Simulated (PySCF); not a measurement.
# Run report: H2, geometry relaxation

H2, computed with RKS PBE0-D4/def2-TZVP, density fitting (PySCF 2.14.0).

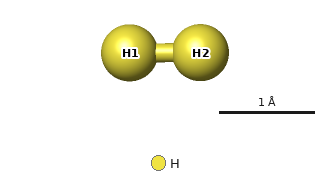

Figure 1. The input geometry (ball-and-stick view, seen on its broad side; atoms are numbered from 1 in the order of the input).

**Input file**
```python
import json, numpy as np
from pyscf import gto, scf, dft, mp, cc
EV, BOHR = 27.211386245988, 0.529177210903
mol = gto.M(atom="""
H 0.844067 -0.184878 -1.647684
H 0.713636 -0.819277 -1.274445
""", basis="def2-tzvp", charge=0, spin=0, max_memory=8670, verbose=0)
def mean_field(mol, dm=None):
    mf = dft.RKS(mol, xc="pbe0").density_fit()
    mf.conv_tol = 1e-9; mf.grids.level = 4
    mf.kernel(dm0=dm)
    if not mf.converged: mf = mf.newton().run(mf.mo_coeff, mf.mo_occ)
    assert mf.converged
    return mf
def d4(mol):
    from pyscf.dispersion.dftd4 import DFTD4Dispersion
    real = gto.M(atom=[(mol.atom_pure_symbol(i), mol.atom_coord(i)) for i in range(2)], unit='B', charge=mol.charge, spin=None, basis='def2-svp', verbose=0)
    r = DFTD4Dispersion(real, xc="pbe0", atm=True).get_dispersion(grad=True); return r["energy"], r["gradient"]
def energy_and_gradient(mol, dm=None):
    mf = mean_field(mol, dm); e, g = d4(mol)
    return mf, (mf.e_tot + e) * EV, (mf.nuc_grad_method().kernel()[:2] + g) * EV / BOHR
out = {}
# rational-function steps on a BFGS-updated Hessian; the first Hessian (eV/A^2) comes from GFN2-xTB
H = np.load("h0.npy"); x = mol.atom_coords(unit="A").ravel(); dm = old = None; trust = 0.2; steps = []
for it in range(90):
    mol.set_geom_(x.reshape(-1, 3), unit="A"); mf, e, g = energy_and_gradient(mol, dm); g = g.ravel(); dm = mf.make_rdm1()
    print(f"relax step {it + 1}: E = {e:.6f} eV, largest force component {abs(g).max():.4f} eV/A", flush=True); steps.append([e, x.reshape(-1, 3).tolist(), (-g).reshape(-1, 3).tolist()])
    if abs(g).max() < 0.008: out['converged'] = True; break
    if old is not None:
        s, z = x - old[0], g - old[1]
        if s @ z > 1e-8: H = H + np.outer(z, z) / (s @ z) - np.outer(H @ s, H @ s) / (s @ H @ s)
        trust = max(0.03, trust / 2) if e > old[2] + 1e-4 else min(0.35, trust * 1.3)
    w, V = np.linalg.eigh(H); w = np.maximum(abs(w), 0.08); f = V.T @ g; M = np.diag(np.append(w, 0.0)); M[-1, :-1] = M[:-1, -1] = f
    dx = V @ (-f / (w - np.linalg.eigvalsh(M)[0])); big = np.linalg.norm(dx.reshape(-1, 3), axis=1).max(); dx *= min(1, trust / big)
    old = (x, g, e); x = x + dx
out.update(energy=e, forces=steps[-1][2], positions=steps[-1][1], steps=steps)
out['s2'] = mf.spin_square()[0]; out['nelec'] = mol.nelec
print(f"Total energy {out['energy']:.6f} eV, <S^2> {out['s2']:.4f}")
json.dump(out, open("out.json", "w"), default=float)
```

Command:
```bash
OMP_NUM_THREADS=4 python run.py
```

**Log**
```
relax step 1: E = -31.790760 eV, largest force component 0.0452 eV/A
relax step 2: E = -31.790799 eV, largest force component 0.0058 eV/A
Total energy -31.790799 eV, <S^2> 0.0000
```

**Trajectory as extended XYZ (Å, eV, eV/Å), 2 frames, from step=1 to step=2**
```
2
Properties=species:S:1:pos:R:3:forces:R:3 step=1 energy=-31.79076
H     0.8441   -0.1849   -1.6477   -0.0093  -0.0452   0.0266
H     0.7136   -0.8193   -1.2744    0.0093   0.0452  -0.0266
2
Properties=species:S:1:pos:R:3:forces:R:3 step=2 energy=-31.79080
H     0.8439   -0.1856   -1.6473    0.0012   0.0058  -0.0034
H     0.7138   -0.8186   -1.2749   -0.0012  -0.0058   0.0034
```

**Key numbers**

| quantity | value |
| --- | --- |
| outcome | converged |
| total energy | −31.7908 eV |
| largest force (length of the vector) at the end | 0.007 eV/Å |
| hardware | 4 threads of Arm Neoverse V2, 23 GiB of memory available, shared host |
| wall time | 0.8 s (CPU time 1 s) |
| peak memory | 0.17 GiB |
